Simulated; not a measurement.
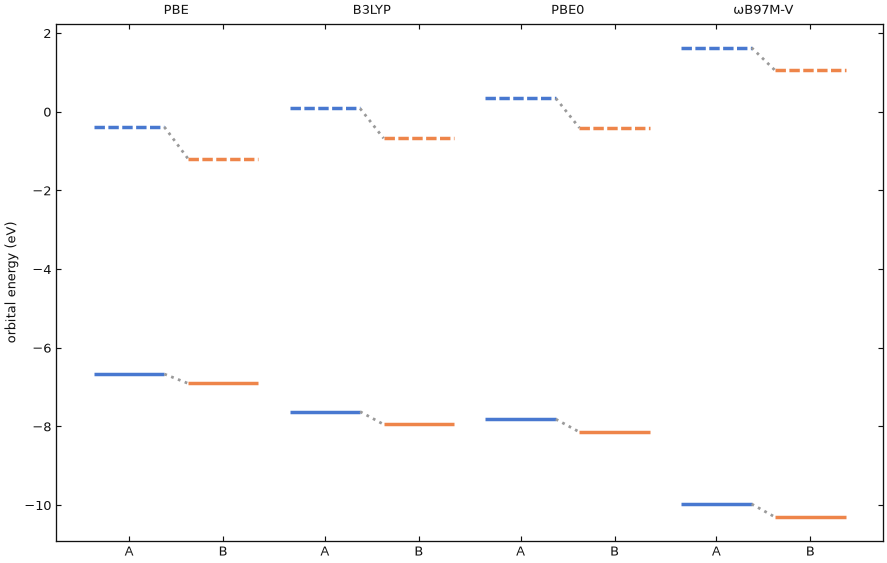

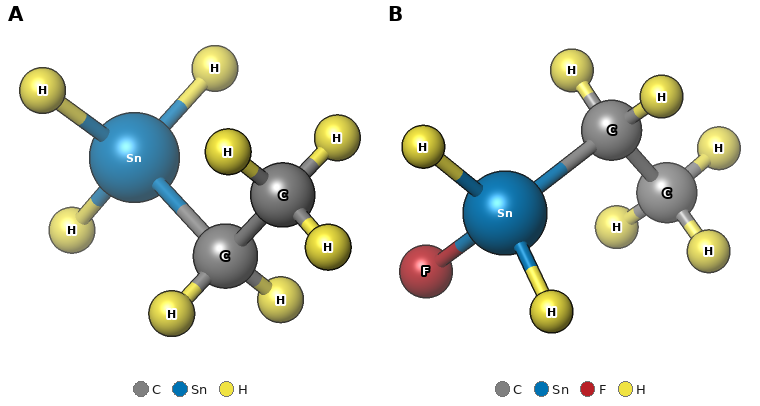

One change: A, C₂H₈Sn (SMILES C[CH2][SnH3]), becomes B, C₂H₇FSn (SMILES C[CH2][SnH2][F]). H on Sn is replaced by F. HOMO (solid) and LUMO (dashed) computed in def2-TZVPP at PBE0-D4/def2-TZVP geometries, both minima by their frequencies, gas phase. Empty levels above zero depend strongly on the basis.

> What does the change do to HOMO and LUMO?

PBE: the HOMO falls by 0.24 eV, the LUMO falls by 0.80 eV, and the separation goes from 6.28 to 5.71 eV. B3LYP: the HOMO falls by 0.32 eV, the LUMO falls by 0.76 eV, and the separation goes from 7.71 to 7.27 eV. PBE0: the HOMO falls by 0.33 eV, the LUMO falls by 0.75 eV, and the separation goes from 8.16 to 7.73 eV. ωB97M-V: the HOMO falls by 0.33 eV, the LUMO falls by 0.58 eV, and the separation goes from 11.60 to 11.36 eV.

> Do the functionals agree on the effect?

They agree on the direction for both levels; the HOMO shift lies between −0.33 and −0.24 eV and the LUMO shift between −0.80 and −0.58 eV, while the separations themselves differ by up to 5.6 eV between functionals.

Note: core potentials past krypton; spin-orbit coupling is left out, and with Sn it can shift these values; one conformer of each flexible molecule.
